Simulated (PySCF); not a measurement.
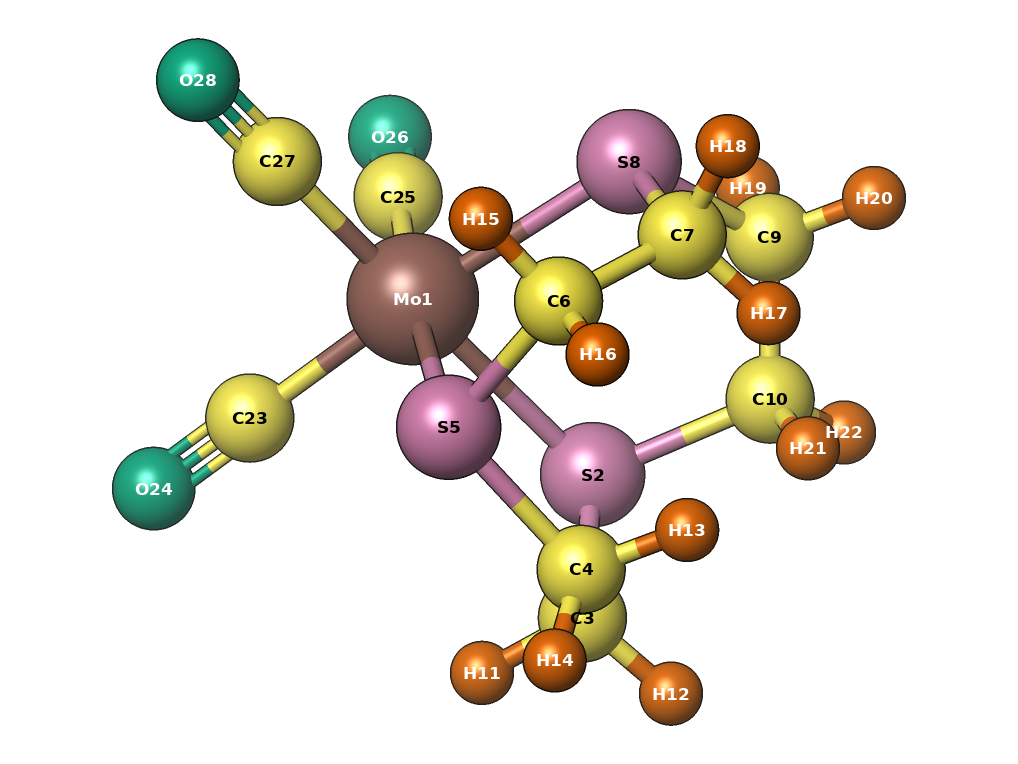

Atoms carry their numbers in the input. Charge 0, singlet. Computed geometry: PBE0-D3(BJ)/def2-SVP optimisation. No frequency run is at hand to confirm it as a minimum.

### What is the geometry at Mo1?

Mo1 has 6 neighbours (S2 at 2.50, S5 at 2.50, S8 at 2.50, C23 at 1.96, C25 at 1.96, C27 at 1.96 Å); the arrangement is octahedral.

### What is the geometry at S2?

S2 has 3 neighbours (Mo1 at 2.50, C3 at 1.83, C10 at 1.84 Å); the arrangement is trigonal pyramidal.

### Describe the coordination of atom 3.

C3 has 4 neighbours (S2 at 1.83, C4 at 1.51, H11 at 1.10, H12 at 1.10 Å); the arrangement is tetrahedral.

### What is the geometry at C4?

C4 has 4 neighbours (C3 at 1.51, S5 at 1.84, H13 at 1.10, H14 at 1.10 Å); the arrangement is tetrahedral.

### What is the dihedral angle C25–Mo1–S8–C7?

178° in size, that is anti.

The PBE0-D3(BJ)/def2-SVP geometry optimisation behind this (28 atoms in its input) took 3.6 min of wall time on 2 threads of AMD EPYC 9R45, with a peak memory of 3.2 GiB. The host was shared, so the time is rough.
